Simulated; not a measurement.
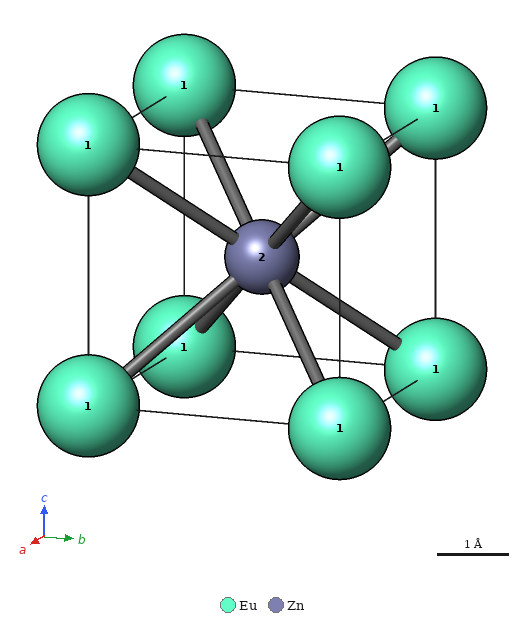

The structure (ball-and-stick view of the cell of the calculation, seen slightly off an axis; atoms are numbered from 1 in the order of the input). An atom can appear more than once, as a periodic image. Near neighbours in the periodic cell (some may lie outside the picture): Eu has 8 Zn at 3.30 Å; Zn has 8 Eu at 3.30 Å.

**EuZn: single-point calculation**

EuZn (Pm-3m, 2 atoms in the cell), computed with DFT PBE+U, scalar-relativistic, plane waves, PAW, Ueff = 6 eV on Eu f, spin-polarised.

It belongs to a series of runs on one base structure; here: volume 27.774 Å³/atom. Figures and captions count atoms from 1; the log counts them from 0 in places.

### The input
```yaml
crystal:
  lattice:
    - [3.8155481711, 0.0, 0.0]
    - [0.0, 3.8155481711, 0.0]
    - [0.0, 0.0, 3.8155481711]
  atoms:
    - { symbol: Eu, position: [0.0, 0.0, 0.0], spin: 7.65 }
    - { symbol: Zn, position: [0.5, 0.5, 0.5] }
basis:
  ecutwfc: 420
  ecutrho_ratio: 4
kpoints:
  mp_grid: { grid: [8, 8, 8] }
hamiltonian:
  xc: pbe
  hubbard:
    sites:
      - { species: Eu, l: f, u_eff: 6.0, starting_ns: start.occupation_matrices }
    ns_hold: { iters: 6 }
scf:
  occupations: { method: gaussian, width: 0.05 }
  lower_state_search: "off"
output:
  forces: true
  stress: true
  eigenvalues: true
  populations: true
  hubbard: { sites: [{ species: Eu, l: f }] }
magnetization:
  spin_polarized: true
```

Run on 2 threads of Arm Neoverse V2, 24 GiB of memory available, shared host.

Run as:
```bash
dft run input.yaml --threads 2 --pin off --max-ram 2662MiB --backend cpu --events-out ev --progress --plain --runs-dir out
```

### What the program printed
```
Eu: projections on atomic orbitals take those of the free atom [Kr 4d10] 4f7 5s2 5p6 5d0 6s2, of charge +0.00 (hamiltonian.pseudopotentials.projection_atoms); the dataset's partial waves leave at most 1.0e-3 of an orbital's norm unspanned inside its sphere
Zn: projections on atomic orbitals take those of the free atom [Ar] 3d10 4s2, of charge +0.00 (hamiltonian.pseudopotentials.projection_atoms); the dataset's partial waves leave at most 6.8e-7 of an orbital's norm unspanned inside its sphere
hamiltonian.hubbard.sites[].starting_ns: atoms 0 take their starting occupation matrices from start.occupation_matrices, whose run converged (SHA-256 )
Engine: dft, aarch64-unknown-linux-gnu
Pseudopotentials: kind: paw
Pseudopotential: Eu, paw, valence charge 17, recommended cutoff 420 eV (normal), Eu.paw
Pseudopotential: Zn, paw, valence charge 12, recommended cutoff 420 eV (normal), Zn.paw
Functional definition: PBE
  parameter kappa = 0.804
  parameter beta = 0.06672455060314922
  exchange = pbe_x(kappa = kappa, mu = beta*pi^2/3)
  correlation = pbe_c(beta = beta)
Crystal: 2 atoms, lattice volume = 55.548 Å³
Basis set: ecut = 420 eV, 1045 PW (Γ), exchange–correlation on 54×54×54 points (8 copies of the dense FFT grid, shifted against one another)
Bands: 23, of which v1, the nominal top of the filled ones, is band 15 counted from 1 (14 counted from 0)
Symmetry: 48 space group operations
Space group: Pm-3m (ITA 221), of the structure as read, at distance tolerance 3.8e-5 Å
Magnetic group: BNS 221.92 (UNI 1594), of the structure as read, at distance tolerance 3.8e-5 Å
k-points: 35 of 512
Non-local potential: Eu, projectors of the file, l = 0: 3, l = 1: 2, l = 2: 2, l = 3: 3
Non-local potential: Zn, projectors of the file, l = 0: 2, l = 1: 2, l = 2: 3, l = 3: 1
PAW form: soft (Blöchl's): semilocal exchange-correlation on the pseudo side does not see the compensation charge
PAW one-centre angular grid: Eu, 590 points (default); XC on 64 Gauss nodes
PAW one-centre angular grid: Zn, 590 points (default); XC on 64 Gauss nodes
Initial density: superposition of atomic densities (chi_scale 0.1, normalization cell)
Starting moments: Σ|m| = 7.65 μB on 1 of 2 sites
Initial wavefunctions: pseudopotential atomic-orbital guess
Functional: x = pbe(κ = 0.804, μ = 0.2195149727645171), c = pbe(β = 0.06672455060314922)
SCF iter   1: F=—  HF=-12084.331693 eV  |F-HF|=—  |Δ(HF+E_count)|=         —  Δρ=2.59e-1 (↑2.59e-1 ↓1.94e-1)  dr2=3.75e0  dr2_m=2.59e1  M=8.084 μB ∫|m|=8.093 μB  β_m=1.00  ethr=3.10e-3  ⟨swp⟩=6.0  Hψ=7137  notcnv=0
preconditioner: auto → Kerker (q_TF=auto, 2.448 Å⁻¹)  [metal: Δε(μ)=0.011 eV  Ē_g=11.462 eV  σ=0.050 eV  W_gap=0.12  n_scr=18 (ndim 8)  ℏωp=25.9 eV  f_vac=0.000  D(μ)=1.82/eV (n_scr^D=18)]
spin=Collinear: Kerker preconditioning applied to the charge; magnetization (m = ρ↑ − ρ↓) channel mixes plain (no charge-response kernel on spin).
SCF iter   2: F=—  HF=-12078.346171 eV  |F-HF|=—  |Δ(HF+E_count)|=    5.99e0  Δρ=4.91e-2 (↑4.91e-2 ↓2.00e-2)  dr2=9.03e-1  dr2_m=5.42e-1  M=7.703 μB ∫|m|=7.711 μB  β_m=1.00  ethr=3.10e-3  ⟨swp⟩=3.2  Hψ=4693  notcnv=0  defer=43
SCF iter   3: F=—  HF=-12080.552375 eV  |F-HF|=—  |Δ(HF+E_count)|=    2.21e0  Δρ=1.11e-2 (↑1.11e-2 ↓5.18e-3)  dr2=1.69e-1  dr2_m=1.10e-2  M=7.417 μB ∫|m|=7.428 μB  β_m=1.00  ethr=3.10e-3  ⟨swp⟩=3.3  Hψ=3405  notcnv=0  defer=80
SCF iter   4: F=—  HF=-12083.054032 eV  |F-HF|=—  |Δ(HF+E_count)|=    2.50e0  Δρ=7.38e-3 (↑7.38e-3 ↓3.57e-3)  dr2=1.13e-2  dr2_m=1.28e-2  M=7.283 μB ∫|m|=7.288 μB  β_m=0.30  ethr=5.82e-4  ⟨swp⟩=4.0  Hψ=4402  notcnv=0  defer=101
SCF iter   5: F=—  HF=-12084.556592 eV  |F-HF|=—  |Δ(HF+E_count)|=    1.50e0  Δρ=4.90e-3 (↑3.79e-3 ↓4.90e-3)  dr2=3.59e-3  dr2_m=8.22e-3  M=7.267 μB ∫|m|=7.271 μB  β_m=0.30  ethr=3.91e-5  ⟨swp⟩=2.9  Hψ=3559  notcnv=0  defer=100
SCF iter   6: F=—  HF=-12085.152097 eV  |F-HF|=—  |Δ(HF+E_count)|=   5.96e-1  Δρ=4.94e-3 (↑4.55e-3 ↓4.94e-3)  dr2=2.27e-3  dr2_m=1.03e-2  M=7.252 μB ∫|m|=7.256 μB  β_m=0.30  ethr=1.24e-5  ⟨swp⟩=2.8  Hψ=3626  notcnv=0  defer=103
SCF iter   7: F=—  HF=-12085.537541 eV  |F-HF|=—  |Δ(HF+E_count)|=   3.85e-1  Δρ=9.09e-3 (↑9.09e-3 ↓3.46e-3)  dr2=1.53e-2  dr2_m=1.96e-2  M=7.231 μB ∫|m|=7.235 μB  β_m=0.30  ethr=7.82e-6  ⟨swp⟩=4.0  Hψ=4083  notcnv=0  defer=110
Mixer restart at iter 7: flushing history
SCF iter   8: F=—  HF=-12085.673325 eV  |F-HF|=—  |Δ(HF+E_count)|=         —  Δρ=3.38e-3 (↑2.88e-3 ↓3.38e-3)  dr2=2.28e-4  dr2_m=4.92e-3  M=7.236 μB ∫|m|=7.240 μB  β_m=1.00  ethr=7.82e-6  ⟨swp⟩=3.0  Hψ=3662  notcnv=0  defer=111
SCF iter   9: F=—  HF=-12085.758540 eV  |F-HF|=—  |Δ(HF+E_count)|=   8.52e-2  Δρ=7.47e-4 (↑5.44e-4 ↓7.47e-4)  dr2=9.87e-5  dr2_m=1.72e-4  M=7.222 μB ∫|m|=7.225 μB  β_m=1.00  ethr=7.86e-7  ⟨swp⟩=3.0  Hψ=3578  notcnv=0  defer=116
SCF iter  10: F=—  HF=-12085.788784 eV  |F-HF|=—  |Δ(HF+E_count)|=   3.02e-2  Δρ=5.48e-4 (↑5.48e-4 ↓2.88e-4)  dr2=3.88e-5  dr2_m=8.45e-5  M=7.217 μB ∫|m|=7.220 μB  β_m=0.30  ethr=3.40e-7  ⟨swp⟩=3.0  Hψ=3307  notcnv=0  defer=115
Mixer restart at iter 10: flushing history
spin-set hold released at iteration 10 (settled: charge residual and site-moment steps within their bounds): the magnetisation degrees of freedom join the quasi-Newton model from the next iteration; the mixer history was flushed
SCF iter  11: F=—  HF=-12085.802443 eV  |F-HF|=—  |Δ(HF+E_count)|=   1.37e-2  Δρ=3.80e-4 (↑2.90e-4 ↓3.80e-4)  dr2=1.22e-5  dr2_m=5.38e-5  M=7.217 μB ∫|m|=7.220 μB  β_m=0.65  ethr=1.34e-7  ⟨swp⟩=2.4  Hψ=2663  notcnv=0  defer=116
SCF iter  12: F=—  HF=-12085.816577 eV  |F-HF|=—  |Δ(HF+E_count)|=   1.41e-2  Δρ=1.06e-3 (↑1.06e-3 ↓1.86e-4)  dr2=3.27e-4  dr2_m=1.95e-4  M=7.213 μB ∫|m|=7.216 μB  β_m=0.52  ethr=4.20e-8  ⟨swp⟩=3.3  Hψ=4237  notcnv=0  defer=116
SCF iter  13: F=—  HF=-12085.816384 eV  |F-HF|=—  |Δ(HF+E_count)|=   1.92e-4  Δρ=2.45e-4 (↑2.45e-4 ↓1.77e-4)  dr2=1.92e-6  dr2_m=2.25e-5  M=7.214 μB ∫|m|=7.217 μB  β_m=0.76  ethr=4.20e-8  ⟨swp⟩=2.9  Hψ=3183  notcnv=0  defer=116
SCF iter  14: F=—  HF=-12085.816400 eV  |F-HF|=—  |Δ(HF+E_count)|=   1.50e-5  Δρ=7.16e-5 (↑7.16e-5 ↓3.19e-5)  dr2=8.22e-7  dr2_m=1.27e-6  M=7.214 μB ∫|m|=7.217 μB  β_m=0.88  ethr=6.61e-9  ⟨swp⟩=2.2  Hψ=2581  notcnv=0  defer=116
SCF iter  15: F=—  HF=-12085.816400 eV  |F-HF|=—  |Δ(HF+E_count)|=   5.39e-7  Δρ=2.12e-5 (↑2.03e-5 ↓2.12e-5)  dr2=5.01e-7  dr2_m=1.21e-9  M=7.214 μB ∫|m|=7.217 μB  β_m=0.63  ethr=2.83e-9  ⟨swp⟩=2.0  Hψ=2369  notcnv=0  defer=116
SCF iter  16: F=-12085.816400 eV  HF=-12085.816400 eV  |F-HF|=5.00e-9  |Δ(HF+E_count)|=   3.96e-7  Δρ=2.97e-6 (↑2.97e-6 ↓2.49e-6)  dr2=5.01e-9  dr2_m=1.68e-9  M=7.214 μB ∫|m|=7.217 μB  ethr=3.45e-10  ⟨swp⟩=9.5  Hψ=8549  notcnv=0
SCF 1 converged in 16 iterations: F = -12085.816400 eV  dr2 = 5.01e-9
  greatest PAW one-centre occupation: 1.001 electrons in one spin orbital (limit 2), on the Eu atom at site 0 (counted from 0), in its partial waves of l = 0
```

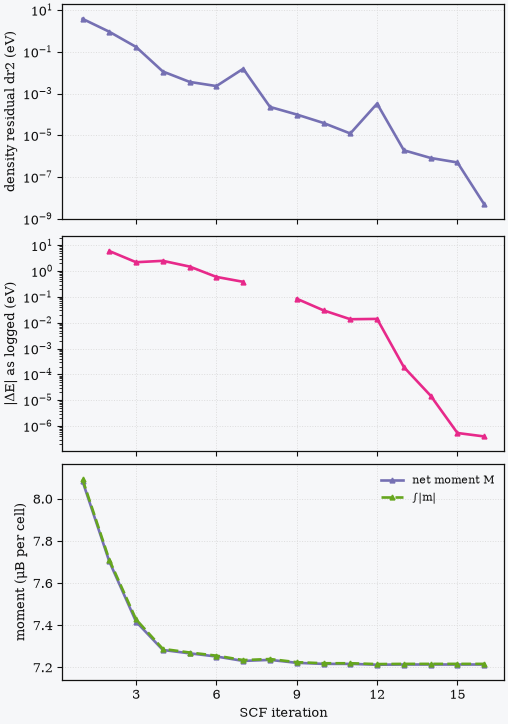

Convergence of the self-consistent field: density residual dr2, size of the energy change and magnetic moment against the SCF iteration. The residual falls unevenly and jumps up by a factor of two or more 2 times on the way down. The net moment goes from 8.1 to 7.2 μB per cell.

```
SCF converged after 16 iterations
Magnetization: 7.2142 μB (18.1071 up, 10.8929 down)
Absolute magnetization: 7.2179 μB (∫|ρ↑−ρ↓|, with the PAW one-centre terms)
Spin contamination: 0.0085 ħ² per cell (⟨S²⟩ above its minimum at these occupations)
Per-site moments (μB) at R_I (Å): [(6.956938938327367, 1.36304917878354), (0.033877205519297675, 1.36304917878354)]
Free energy (F): -12085.816400 eV
Harris-Foulkes:  -12085.816400 eV  (|F-HF|=5.00e-9)
Internal energy: -12085.815247 eV  (E = F + TS)
E sigma→0 (E₀):  -12085.815823 eV
Entropy (-TS):   -0.001153 eV (-0.576 meV/atom)
Fermi energy:    9.623022 eV
--- Per-component energies (eV) ---
  E_band       = -5.019458
  E_kinetic    = 480.384096
  E_local      = -3699.511345  (includes V_loc(G=0)·N_el)
  E_nonlocal   = 1089.542912
  E_hartree    = 1508.177997
  E_xc         = -313.343224
  E_vxc        = -253.244840  (∫ρ·V_xc dr)
  E_hubbard    = 0.111462  (on-site DFT+U / exact-exchange correction)
  E_vhub       = -20.704136  (the Hubbard potential's part of the band-sum identity)
  E_paw        = -8215.543572  (= ΣΔE_a)
  E_vpaw       = -617.840185  (= ΣTr[D̂ρ^β])
  E_aug_tail   = -0.000355  (compensation charges beyond the density's cutoff)
  E_ewald      = -2935.633218
  E_smearing   = -0.001153  (= −TS)
  E_closure    = 0.000000  (closes the sum)
  Σ components = -12085.816400   (vs F -12085.816400, Δ=0.00e0)
--- Specified on-site occupations, and those of the state reported ---
  electrons in the specified blocks: 6.9760 specified, 6.9757 found
  site 0 (l=f) ↑: largest change of an orbital's occupation 0.0001; electrons 6.9696 specified, 6.9692 found; spectral distance 0.0001
  site 0 (l=f) ↓: largest change of an orbital's occupation 0.0000; electrons 0.0064 specified, 0.0065 found; spectral distance 0.0000
--- Forces (eV/Å), atoms counted from 1 ---
  atom   1  Eu    -0.00000000     0.00000000     0.00000000
  atom   2  Zn     0.00000000    -0.00000000     0.00000000
  max |Σ_I F_I| component: 5.26e-29 eV/Å
--- Stress (GPa, compression-positive) ---
       -0.076065      -0.000000      -0.000000
        0.000000      -0.076065       0.000000
        0.000000       0.000000      -0.076065
  P = ⅓ Tr σ = -0.0761 GPa (-0.761 kbar)
--- Band table (eV; the first three rows and the last of 70) ---
  k-point 0 ↑: bands = ["-31.1024", "-9.8352", "-9.8352", "-9.8352", "2.5831", "2.5831", "2.7012", "2.7012", "2.7012", "3.3156", "7.2623", "7.2623", "7.2623", "7.2842", "7.2842", "7.2842", "7.3838", "10.1235", "10.1235", "14.0692", "14.0692", "14.0692", "14.5253"]
  k-point 1 ↑: bands = ["-31.1003", "-9.8857", "-9.8308", "-9.8308", "2.5864", "2.6013", "2.6979", "2.6979", "2.7018", "3.5221", "7.2389", "7.2733", "7.2756", "7.2756", "7.2943", "7.2943", "7.3818", "10.0064", "10.1949", "13.1554", "13.1554", "13.4776", "14.5518"]
  k-point 2 ↑: bands = ["-31.0949", "-10.0051", "-9.8201", "-9.8201", "2.5943", "2.6435", "2.6900", "2.6900", "2.7032", "4.1091", "7.1880", "7.2477", "7.2927", "7.2927", "7.3350", "7.3350", "7.3774", "9.2241", "10.3787", "12.2411", "12.2411", "13.5284", "14.6172"]
  k-point 34 ↓: bands = ["-27.9024", "-7.7532", "-7.7532", "-7.7532", "2.6667", "2.6667", "2.6667", "2.7882", "2.7882", "8.4745", "8.6717", "8.6717", "8.6717", "15.6005", "15.6005", "15.6005", "17.5780", "17.5780", "18.0658", "18.0658", "18.0658", "18.0876", "18.0876"]
Occupation matrices written to [file]
--- Löwdin populations: 2 sites ---
  site symbol       q [e]    m [muB]
     0     Eu     17.7440     7.2225
     1     Zn     11.0369    -0.0136
  spilling = 0.007554 (of n_electrons = 29.000000)
--- Occupation matrices: 1 shell (run DFT+U table (all-electron-ortho-atomic); ε = 1.60e-3) ---
  Eu0 f_4F: site group Oh (m-3m)
  Eu0 f_4F up     Tr n = 6.9692  λ = 0.993 0.995 0.995 0.995 0.997 0.997 0.997  [xyz 1.00 (A2u 1.00) A2u(1.00) | 6× z3 0.17 (T1u 0.50) T1u(0.50)]
  Eu0 f_4F dn     Tr n = 0.0065  λ = 0.001 0.001 0.001 0.001 0.001 0.001 0.001  [7× z3 0.14 (T1u 0.43) T1u(0.43)]
  specified occupation → Eu0 f_4F up: matrix, ‖Δ‖_F = 0.0001, Tr Δ = +0.0004, displaced = 0.0002, d_λ = 0.0001; orbital distance = 0.0000
  specified occupation → Eu0 f_4F dn: matrix, ‖Δ‖_F = 0.0000, Tr Δ = -0.0001, displaced = 0.0000, d_λ = 0.0000; orbital distance = 0.0000
  Tr n, λ and their labels are of the run-group-symmetrised matrices; stabiliser: 48 of 96 elements of G0×{1,Θ} (closed), max defect 4.0e-15 at τ = 3.4e-4
```

### File populations.tsv
```
# site	symbol	l	j	q_up	q_dn
# orbitals = lowdin
# n_electrons = 29.000000
# spilling = 0.007554
# projection_atom_Eu: [Kr 4d10] 4f7 5s2 5p6 5d0 6s2
# projection_atom_Zn: [Ar] 3d10 4s2
0	Eu	0_5S	-	0.973194	0.974965
0	Eu	0_6S	-	0.438603	0.400652
0	Eu	1_5P	-	2.988126	2.979211
0	Eu	2_5D	-	1.110740	0.897953
0	Eu	3_4F	-	6.972610	0.007964
1	Zn	0_4S	-	0.532412	0.546411
1	Zn	2_3D	-	4.979265	4.978835
```

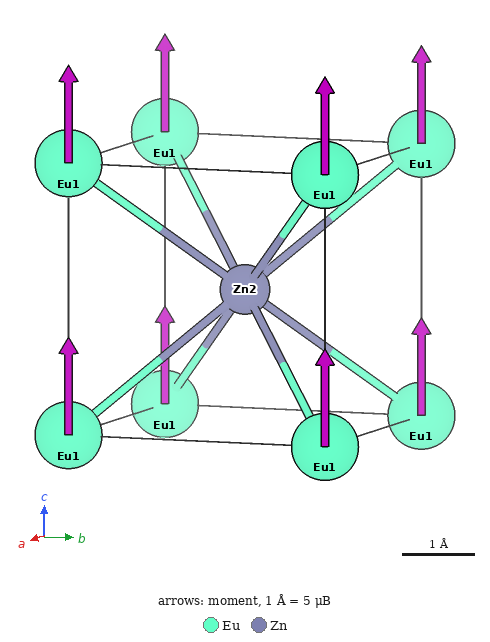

Magnetic moments of the sites as pink arrows (ball-and-stick view of the cell of the calculation, seen slightly off an axis; atoms are numbered from 1 in the order of the input); small moments hardly show. The run is collinear, so the axis drawn is arbitrary. Site moments: Eu1 (6.96 μB). They are counted near the atoms and needn't add up to the moment of the cell.

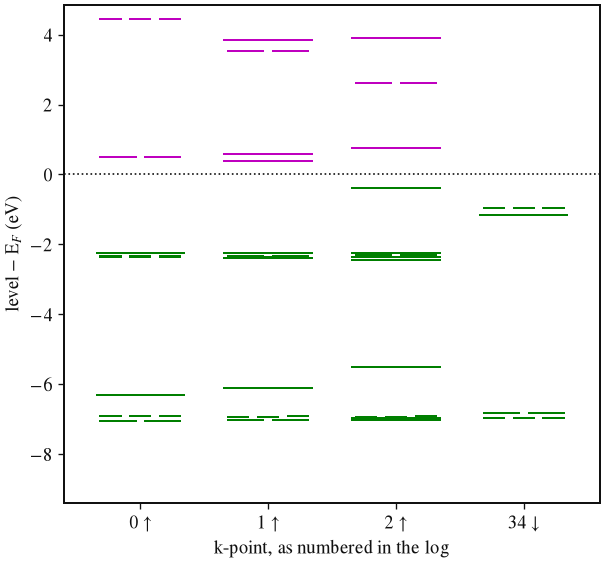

Kohn–Sham levels near the Fermi level (dotted) at the few k-points that the log prints; levels within 0.02 eV of each other stand side by side. The system is metallic on the full mesh.

### Results in brief

```json
{"quantity": "outcome", "value": "converged"}
{"quantity": "space group (tolerance 0.01 Å)", "value": "Pm-3m (221)"}
{"quantity": "electrons treated", "value": "29"}
{"quantity": "free energy", "value": "−12085.8164 eV"}
{"quantity": "Fermi energy", "value": "9.623 eV"}
{"quantity": "gap on the k-point mesh", "value": "none (metallic)"}
{"quantity": "net moment of the cell", "value": "7.21 μB"}
{"quantity": "integrated absolute moment", "value": "7.22 μB"}
{"quantity": "pressure", "value": "−0.08 GPa"}
{"quantity": "largest force (length of the vector)", "value": "under 0.001 eV/Å"}
{"quantity": "wall time", "value": "6 s (CPU time 11 s)"}
{"quantity": "peak memory", "value": "0.42 GiB"}
```

DFT+U on an f shell has many self-consistent states, and spin–orbit coupling is left out here.
